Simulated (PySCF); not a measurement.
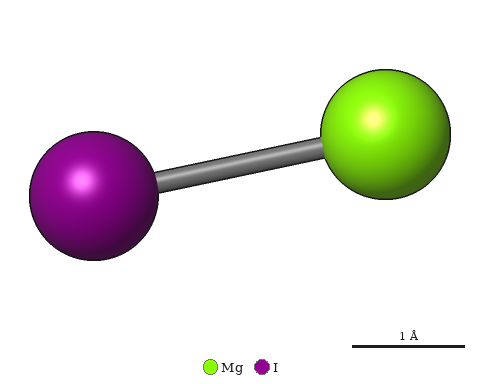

A diatomic species, drawn at its r2SCAN/3-21G (UKS) bond length. Charge 0, doublet. Singly occupied orbitals: σ↑. Program: PySCF 2.14.0; non-relativistic.

Give the equilibrium distance, the harmonic wavenumber and the dissociation energy to ground-configuration atoms with B97-3/STO-3G (UKS); SCS-MP2/STO-3G (UHF); r2SCAN/3-21G (UKS).

The species is MgI.

```json
{"level": "B97-3/STO-3G (UKS)", "r_e (Å)": "2.547", "ω_e (cm⁻¹)": "385", "D_e (eV)": "4.18"}
{"level": "SCS-MP2/STO-3G (UHF)", "r_e (Å)": "2.530", "ω_e (cm⁻¹)": "412", "D_e (eV)": "3.66"}
{"level": "r2SCAN/3-21G (UKS)", "r_e (Å)": "2.669", "ω_e (cm⁻¹)": "300", "D_e (eV)": "2.30"}
```
